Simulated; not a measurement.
# Zone-centre vibrations of LaBi

LaBi (space group F4̄3m, No. 216); a = 7.296 Å. Zone-centre modes computed with PBEsol by linear response, at the computed lattice constants. Each line is drawn with a width of 4 cm⁻¹, chosen for the plot; the lines are those of transverse modes, and the longitudinal ones of polar modes lie higher.

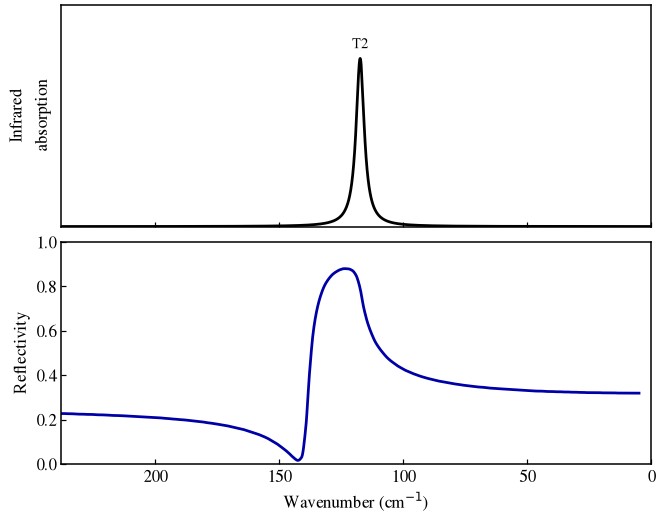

With two atoms in the primitive cell there are 3 optical modes. The two transverse ones lie at 117.4 cm⁻¹; the longitudinal one is lifted by its electric field. The vibrations raise the dielectric constant from 9.16 (electrons alone) to 12.91. By the Lyddane–Sachs–Teller relation the longitudinal partner of the single infrared mode then lies at 139 cm⁻¹. More than 80 % of the light is reflected from about 120 to 130 cm⁻¹: the reststrahlen band. The reflectivity treats each mode as an oscillator whose damping is assumed to be 2 % of its frequency.

The structure was drawn up for calculations; no measured crystal of this kind stands behind it.

Measured cost: 43 s on 2 threads of Arm Neoverse V1, shared host (DFPT phonons, PBEsol, LaBi, 2 atoms, k-mesh 6×6×6, cutoff 420 eV).
